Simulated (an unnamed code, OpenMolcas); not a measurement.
How methods differ on SnTe (SMILES [Sn][Te])

The species is SnTe (2 atoms), meant as a singlet with charge 0. As SMILES, `[Sn][Te]`. Geometry: relaxed at PBE0-D4/def2-TZVP.

```jsonl
{"atom": "Sn", "x (Å)": "0.0000", "y (Å)": "0.0000", "z (Å)": "0.0094"}
{"atom": "Te", "x (Å)": "0.0000", "y (Å)": "0.0000", "z (Å)": "2.5273"}
```

Quantity: the vertical ionisation energy (to the doublet cation), in eV. The values are calculated.

```
                              level                   kind     program  value (eV)  CPU time (all runs)
  BLYP/def2-TZVPPD (core potential)                    GGA  OpenMolcas        8.50                    -
revPBE/def2-TZVPPD (core potential)                    GGA     unnamed        8.53                 43 s
 M06-L/def2-TZVPPD (core potential)               meta-GGA  OpenMolcas        8.49                    -
  TPSS/def2-TZVPPD (core potential)               meta-GGA  OpenMolcas        8.61                    -
 B3LYP/def2-TZVPPD (core potential)          global hybrid  OpenMolcas        8.62                    -
 BHLYP/def2-TZVPPD (core potential)          global hybrid     unnamed        8.39                 80 s
  PBE0/def2-TZVPPD (core potential)          global hybrid     unnamed        8.56                 62 s
  CCSD/def2-TZVPPD (core potential)  coupled cluster or CI     unnamed        8.47                2 min
```

Spin-orbit coupling, which can split open shells on such heavy atoms by tenths of an eV, is left out. The values span 8.39 to 8.62 eV. In the correlated wave-function rows the outer d shell of Sn, Te is correlated, in sets not made for it. Times are those of the runs behind each value, whatever else they computed, on shared processors: orders of magnitude only.

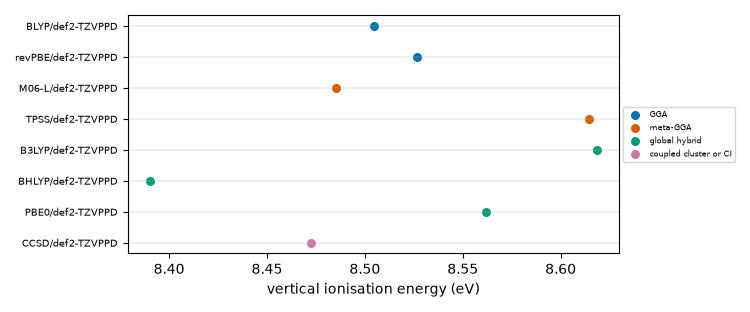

The values of the table, level by level.

Wall times with 2 atoms in the input: unnamed code (8 runs), 9.6 s to 1.7 min each. They ran on one thread of Arm Neoverse V1. The times give a sense of scale. The hosts were shared, and the unnamed code was a development build.
